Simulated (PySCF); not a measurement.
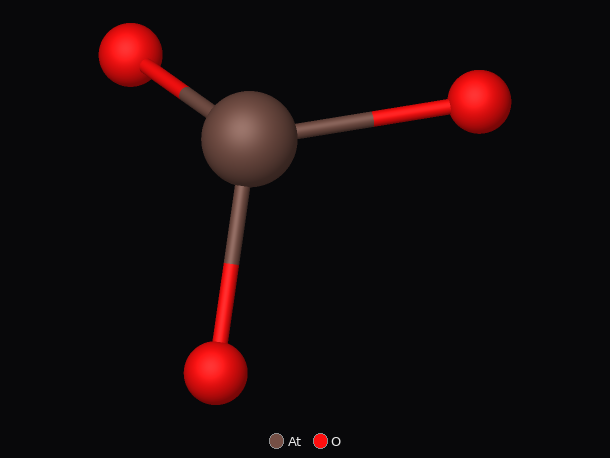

Charge −1, singlet. Harmonic vibrations computed with RKS-based PBE0, At def2-SVPD with ECP60, O def2-SVPD; scalar-relativistic core potentials; density fitting (PySCF 2.14.0) at a stationary point of the same level.

### How many imaginary frequencies does it have?

A minimum: no imaginary frequency, and the lowest mode lies at 215 cm⁻¹.

### How many vibrational modes are there, and where do they lie?

6 modes: 215, 215, 240, 702, 702, 704 cm⁻¹.

Cost: the PySCF run behind this (4 atoms in its input) took 18 s (wall time) on 4 threads (processor not recorded).
